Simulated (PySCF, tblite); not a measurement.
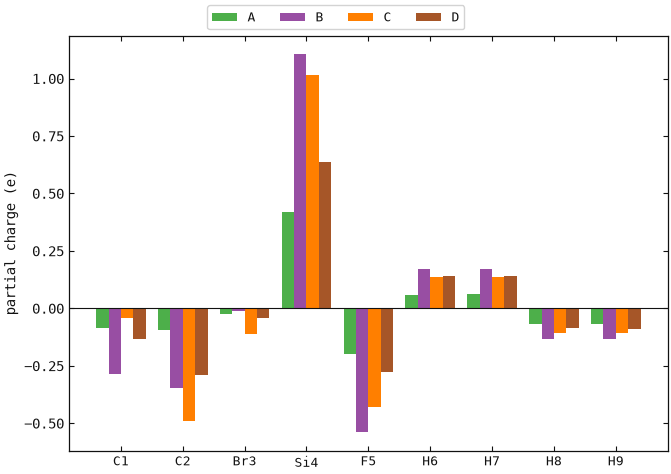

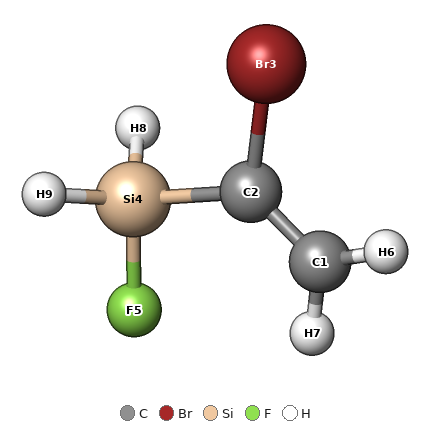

Atomic charges of C₂H₄BrFSi, SMILES C=C(Br)[SiH2]F by 4 schemes, PBE0/pcSseg-1 in PySCF, at a GFN2-xTB geometry (a minimum by its frequencies).

> The schemes are ESP fit, Hirshfeld, IAO and Mulliken. Which series is which?

A: Hirshfeld (Si4 0.42 e); B: IAO (Si4 1.10 e); C: Mulliken (Si4 1.02 e); D: ESP fit (Si4 0.64 e).

Note: the tight-binding geometry is rougher than a DFT one and adds to the error; one conformer of a flexible molecule.
